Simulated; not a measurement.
# Os/LiH/Al, plane by plane

A film of LiH between Os and Al, with empty space beyond the electrodes. The picture shows the structure after relaxing the atoms with PBE.

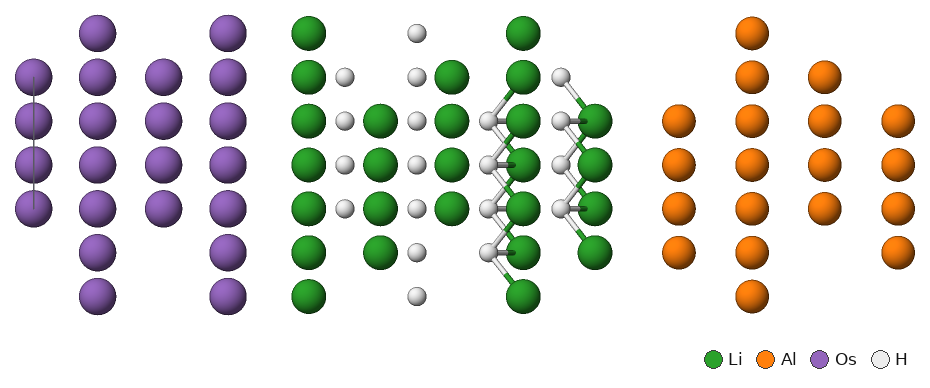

LiH has the rock-salt structure here. Left to right the picture shows four planes of Os, nine planes that each hold Li or H, and four planes of Al. From its first to its last plane the LiH film measures 9.25 Å. Next to it the electrodes' nearest planes stand 2.61 Å away on the left and 2.71 Å on the right. To share one net in the plane, the materials are stretched (+) or compressed (−) along the interface: Os by +3.1 % and Al by −0.8 %.

| plane | atoms | distance to the next (Å) |
| --- | --- | --- |
| 1 | 1 Os | 2.07 |
| 2 | 1 Os | 2.13 |
| 3 | 1 Os | 2.08 |
| 4 | 1 Os | 2.61 |
| 5 | 1 Li | 1.17 |
| 6 | 1 H | 1.15 |
| 7 | 1 Li | 1.18 |
| 8 | 1 H | 1.13 |
| 9 | 1 Li | 1.19 |
| 10 | 1 H | 1.12 |
| 11 | 1 Li | 1.22 |
| 12 | 1 H | 1.10 |
| 13 | 1 Li | 2.71 |
| 14 | 1 Al | 2.37 |
| 15 | 1 Al | 2.35 |
| 16 | 1 Al | 2.37 |
| 17 | 1 Al |  |

Measured cost: 23 s on 4 threads of Arm Neoverse V2, shared host (relaxation of atoms, PBE, Li5Al4H4Os4, 17 atoms, k-mesh 12×12×1, cutoff 420 eV).
